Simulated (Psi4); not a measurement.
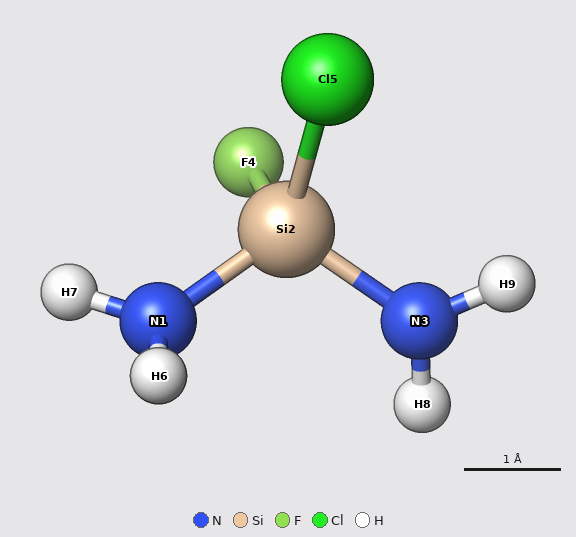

The structure (ball-and-stick view, seen on its broad side; atoms are numbered from 1 in the order of the input).

**SiN2H4ClF: single-point calculation**

The run: single-point calculation of SiN2H4ClF, SMILES N[Si](N)(F)Cl. Method and program: PBE/aug-cc-pVDZ, RKS (Psi4 1.11).

The geometry comes from this level: PBE0-D4/def2-TZVP.

**Input (job.inp)**
```
memory 1600 MB

molecule system {
  N     -1.103400     0.512600    -0.802400
  Si     0.413700    -0.007900    -0.276100
  N      0.278200    -0.677900     1.262900
  F      0.921700    -0.982300    -1.429200
  Cl     1.890300     1.411100    -0.127000
  H     -1.655800     1.131700    -0.233100
  H     -1.287400     0.634500    -1.784500
  H     -0.423900    -1.367700     1.471900
  H      1.055000    -0.700400     1.900500
  units angstrom
  symmetry c1
}

set basis aug-cc-pVDZ
set reference rks
set scf_type df
set guess huckel

energy_value, wavefunction = energy('pbe', return_wfn=True)
print_variables()
```

Launched with:
```bash
psi4 -n 1 job.inp job.out
```

**The program's output**
```
Psi4 1.11 release

   => Loading Basis Set <=

    Name: AUG-CC-PVDZ
    Role: ORBITAL
    Keyword: BASIS

         ---------------------------------------------------------
                                   SCF
                              RKS Reference
                        1 Threads,   1525 MiB Core
         ---------------------------------------------------------

  ==> Geometry <==

    Molecular point group: c1
    Full point group: C1

    Geometry (in Angstrom), charge = 0, multiplicity = 1:

       Center              X                  Y                   Z               Mass
    ------------   -----------------  -----------------  -----------------  -----------------
         N           -1.816681391334     0.268328811417    -0.526003054007    14.003074004430
         SI          -0.299581391334    -0.252171188583     0.000296945993    27.976926534650
         N           -0.435081391334    -0.922171188583     1.539296945993    14.003074004430
         F            0.208418608666    -1.226571188583    -1.152803054007    18.998403162730
         CL           1.177018608666     1.166828811417     0.149396945993    34.968852682000
         H           -2.369081391334     0.887428811417     0.043296945993     1.007825032230
         H           -2.000681391334     0.390228811417    -1.508103054007     1.007825032230
         H           -1.137181391334    -1.611971188583     1.748296945993     1.007825032230
         H            0.341718608666    -0.944671188583     2.176896945993     1.007825032230

  Running in c1 symmetry.

  Rotational constants: A =      0.12753  B =      0.08096  C =      0.07653 [cm^-1]
  Rotational constants: A =   3823.16974  B =   2426.99127  C =   2294.39488 [MHz]
  Nuclear repulsion =  316.830902040375008

  Charge       = 0
  Multiplicity = 1
  Electrons    = 58
  Nalpha       = 29
  Nbeta        = 29

  ==> Algorithm <==

  SCF Algorithm Type is DF.
  DIIS enabled.
  MOM disabled.
  Fractional occupation disabled.
  Guess Type is HUCKEL.
  Energy threshold   = 1.00e-06
  Density threshold  = 1.00e-06
  Integral threshold = 1.00e-12

  ==> Primary Basis <==

  Basis Set: AUG-CC-PVDZ
    Blend: AUG-CC-PVDZ
    Number of shells: 69
    Number of basis functions: 159
    Number of Cartesian functions: 169
    Spherical Harmonics?: true
    Max angular momentum: 2

  ==> DFT Potential <==

   => LibXC <=

    Version 7.1.2

   => Composite Functional: PBE <=

    PBE GGA Exchange-Correlation Functional

    Deriv               =              1
    GGA                 =           TRUE
    Meta                =          FALSE

    Exchange Hybrid     =          FALSE
    MP2 Hybrid          =          FALSE

   => Exchange Functionals <=

    1.0000     XC_GGA_X_PBE

   => Correlation Functionals <=

    1.0000     XC_GGA_C_PBE

   => LibXC Density Thresholds  <==

    XC_GGA_C_PBE:  1.00E-12
    XC_GGA_X_PBE:  1.00E-15

   => Molecular Quadrature <=

    Radial Scheme          =       TREUTLER
    Pruning Scheme         =           NONE
    Nuclear Scheme         =       TREUTLER

    Blocking Scheme        =         OCTREE
    BS radius alpha        =              1
    Pruning alpha          =              1
    Radial Points          =             75
    Spherical Points       =            302
    Total Points           =         195340
    Total Blocks           =           1509
    Max Points             =            256
    Max Functions          =            159
    Weights Tolerance      =       1.00E-15

   => Loading Basis Set <=

    Name: (AUG-CC-PVDZ AUX)
    Role: JKFIT
    Keyword: DF_BASIS_SCF

  ==> Integral Setup <==

  DFHelper Memory: AOs need 0.128 GiB; user supplied 0.326 GiB.
  SCF_SUBTYPE=INCORE selected. In-core MEM_DF algorithm will be used.
  Using in-core AOs.

  ==> MemDFJK: Density-Fitted J/K Matrices <==

    J tasked:                   Yes
    K tasked:                    No
    wK tasked:                   No
    Memory [MiB]:               333
    Algorithm:                 Core
    Schwarz Cutoff:           1E-12
    Mask sparsity (%):       0.0000
    Fitting Condition:        1E-10

   => Auxiliary Basis Set <=

  Basis Set: (AUG-CC-PVDZ AUX)
    Blend: AUG-CC-PVDZ-JKFIT
    Number of shells: 212
    Number of basis functions: 642
    Number of Cartesian functions: 743
    Spherical Harmonics?: true
    Max angular momentum: 3

  Cached 100.0% of DFT collocation blocks in 0.792 [GiB].

  Minimum eigenvalue in the overlap matrix is 2.8384430823E-04.
  Reciprocal condition number of the overlap matrix is 2.7424838901E-05.
    Using symmetric orthogonalization.

  ==> Pre-Iterations <==

   -------------------------------------------------------
    Irrep   Nso     Nmo     Nalpha   Nbeta   Ndocc  Nsocc
   -------------------------------------------------------
     A        159     159      29      29      29       0
   -------------------------------------------------------
    Total     159     159      29      29      29       0
   -------------------------------------------------------

  ==> Iterations <==

                           Total Energy        Delta E     RMS |[F,P]|

   @DF-RKS iter   1:  -960.03721618812870   -9.60037e+02   1.14461e-02 DIIS/ADIIS
   @DF-RKS iter   2:  -960.20828334059706   -1.71067e-01   9.04316e-03 DIIS/ADIIS
   @DF-RKS iter   3:  -960.66638532953209   -4.58102e-01   6.55152e-03 DIIS/ADIIS
   @DF-RKS iter   4:  -961.07768875997078   -4.11303e-01   1.24921e-03 DIIS/ADIIS
   @DF-RKS iter   5:  -961.08893232322544   -1.12436e-02   6.80738e-04 DIIS/ADIIS
   @DF-RKS iter   6:  -961.09486268458409   -5.93036e-03   1.34468e-04 DIIS/ADIIS
   @DF-RKS iter   7:  -961.09505486894045   -1.92184e-04   4.36227e-05 DIIS
   @DF-RKS iter   8:  -961.09507372291898   -1.88540e-05   1.17656e-05 DIIS
   @DF-RKS iter   9:  -961.09507539849722   -1.67558e-06   4.06824e-06 DIIS
   @DF-RKS iter  10:  -961.09507557655297   -1.78056e-07   6.35458e-07 DIIS
  Energy and wave function converged.

  ==> Post-Iterations <==

   Electrons on quadrature grid:
      Ntotal   =   58.0000382164 ; deviation = 3.822e-05

    Orbital Energies [Eh]
    ---------------------

    Doubly Occupied:

       1A   -100.668134     2A    -65.514540     3A    -24.271308
       4A    -13.997174     5A    -13.996720     6A     -9.169073
       7A     -6.990575     8A     -6.984000     9A     -6.983781
      10A     -5.134913    11A     -3.548290    12A     -3.547062
      13A     -3.544936    14A     -1.089932    15A     -0.808878
      16A     -0.784536    17A     -0.746934    18A     -0.509209
      19A     -0.469413    20A     -0.465784    21A     -0.420676
      22A     -0.408876    23A     -0.392453    24A     -0.354894
      25A     -0.343344    26A     -0.293905    27A     -0.287162
      28A     -0.246726    29A     -0.243882

    Virtual:

      30A     -0.036996    31A     -0.009768    32A      0.009522
      33A      0.013624    34A      0.020598    35A      0.031802
      36A      0.042613    37A      0.047466    38A      0.061661
      39A      0.070171    40A      0.071758    41A      0.081532
      42A      0.083763    43A      0.090209    44A      0.107697
      45A      0.112647    46A      0.116506    47A      0.123145
      48A      0.128388    49A      0.129805    50A      0.138798
      51A      0.145521    52A      0.146176    53A      0.162539
      54A      0.172336    55A      0.194841    56A      0.204860
      57A      0.216636    58A      0.241909    59A      0.244773
      60A      0.255731    61A      0.264715    62A      0.288307
      63A      0.299378    64A      0.307832    65A      0.317533
      66A      0.327173    67A      0.350919    68A      0.353968
      69A      0.362965    70A      0.382709    71A      0.395229
      72A      0.396715    73A      0.403361    74A      0.420686
      75A      0.425578    76A      0.447223    77A      0.462684
      78A      0.468169    79A      0.474373    80A      0.480268
      81A      0.503955    82A      0.510392    83A      0.528124
      84A      0.543706    85A      0.561214    86A      0.576070
      87A      0.602156    88A      0.612474    89A      0.643284
      90A      0.649790    91A      0.675465    92A      0.677660
      93A      0.684647    94A      0.692691    95A      0.739699
      96A      0.772147    97A      0.794012    98A      0.810379
      99A      0.858867   100A      0.864247   101A      0.893690
     102A      0.901302   103A      0.936193   104A      0.965266
     105A      0.990675   106A      1.040049   107A      1.056845
     108A      1.083443   109A      1.136859   110A      1.149225
     111A      1.154757   112A      1.175367   113A      1.193607
     114A      1.211990   115A      1.250429   116A      1.253741
     117A      1.285076   118A      1.311343   119A      1.326196
     120A      1.360860   121A      1.440386   122A      1.469045
     123A      1.563542   124A      1.620167   125A      1.667108
     126A      1.693187   127A      1.723062   128A      1.731464
     129A      1.772753   130A      1.808946   131A      1.861466
     132A      1.886192   133A      1.916673   134A      1.928527
     135A      1.967282   136A      2.011572   137A      2.024393
     138A      2.033065   139A      2.042229   140A      2.085800
     141A      2.113192   142A      2.170172   143A      2.187754
     144A      2.353048   145A      2.356106   146A      2.378202
     147A      2.397261   148A      2.535561   149A      2.578914
     150A      2.760305   151A      2.880920   152A      2.918626
     153A      3.064103   154A      3.104111   155A      4.391781
     156A      4.407496   157A      4.494257   158A      4.506538
     159A      4.558681

    Final Occupation by Irrep:
              A
    DOCC [    29 ]
    NA   [    29 ]
    NB   [    29 ]

  @DF-RKS Final Energy:  -961.09507557655297

   => Energetics <=

    Nuclear Repulsion Energy =            316.8309020403750083
    One-Electron Energy =               -1958.5169640292701843
    Two-Electron Energy =                 755.1307819159044357
    DFT Exchange-Correlation Energy =     -74.5397955035620896
    Empirical Dispersion Energy =           0.0000000000000000
    VV10 Nonlocal Energy =                  0.0000000000000000
    Total Energy =                       -961.0950755765529721

Computation Completed

Properties will be evaluated at   0.000000,   0.000000,   0.000000 [a0]

Properties computed using the SCF density matrix

 Multipole Moments:

 ------------------------------------------------------------------------------------
     Multipole            Electronic (a.u.)      Nuclear  (a.u.)        Total (a.u.)
 ------------------------------------------------------------------------------------

 L = 1.  Multiply by 2.5417464519 to convert [e a0] to [Debye]
 Dipole X            :          5.2770704           -6.1163267           -0.8392563
 Dipole Y            :          1.0432114           -1.1136703           -0.0704589
 Dipole Z            :         -2.7613365            3.2543406            0.4930040
 Magnitude           :                                                    0.9758938

 ------------------------------------------------------------------------------------

	total time  =         11 seconds =       0.18 minutes

  Variable Map:
  ----------------------------------------------------------------------------
  "CURRENT ENERGY"              =>    -961.095075576553
  "CURRENT REFERENCE ENERGY"    =>    -961.095075576553
  "DD SOLVATION ENERGY"         =>       0.000000000000
  "DFT FUNCTIONAL TOTAL ENERGY" =>    -961.095075576553
  "DFT TOTAL ENERGY"            =>    -961.095075576553
  "DFT VV10 ENERGY"             =>       0.000000000000
  "DFT XC ENERGY"               =>     -74.539795503562
  "GRID ELECTRONS ALPHA"        =>      29.000019108212
  "GRID ELECTRONS BETA"         =>      29.000019108212
  "GRID ELECTRONS TOTAL"        =>      58.000038216424
  "NUCLEAR REPULSION ENERGY"    =>     316.830902040375
  "ONE-ELECTRON ENERGY"         =>   -1958.516964029270
  "PCM POLARIZATION ENERGY"     =>       0.000000000000
  "PE ENERGY"                   =>       0.000000000000
  "SCF ITERATION ENERGY"        =>    -961.095075576553
  "SCF ITERATIONS"              =>      10.000000000000
  "SCF TOTAL ENERGY"            =>    -961.095075576553
  "TWO-ELECTRON ENERGY"         =>     755.130781915904
  "XC GRID RADIAL POINTS"       =>      75.000000000000
  "XC GRID SPHERICAL POINTS"    =>     302.000000000000
  "XC GRID TOTAL POINTS"        =>  195340.000000000000

  Array Variable Map:
  ----------------------------------------------------------------------------
  "CURRENT DIPOLE"              =>      -0.839256331176 ... 0.493004043935 1 by 3
  "SCF DIPOLE"                  =>      -0.839256331176 ... 0.493004043935 1 by 3
  "SCF TOTAL ENERGIES"          =>    -960.037216188129 ... -961.095075576553 1 by 10

    Psi4 run time: 0:00:11.59
```

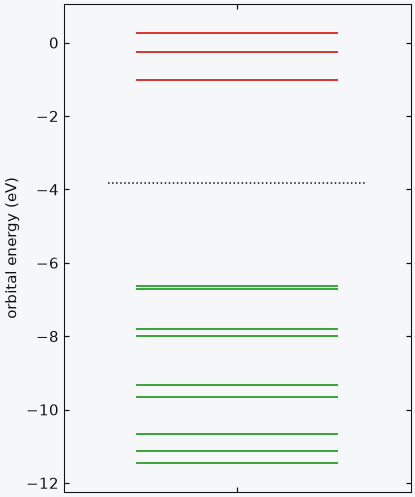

Orbital energies near the frontier; the dotted line parts filled from empty levels, and levels within 0.02 eV of each other stand side by side. Highest filled −6.64 eV, lowest empty −1.01 eV, 5.63 eV apart.

**Key numbers**

- outcome: converged
- total energy: −961.095076 hartree
- basis functions: 159
- HOMO: −6.64 eV
- LUMO: −1.01 eV
- dipole moment: 2.48 D
- hardware: 1 thread of Intel Xeon (Sapphire Rapids), 16 GiB of memory available, shared host
- wall time: 14 s
- peak memory: 1.2 GiB
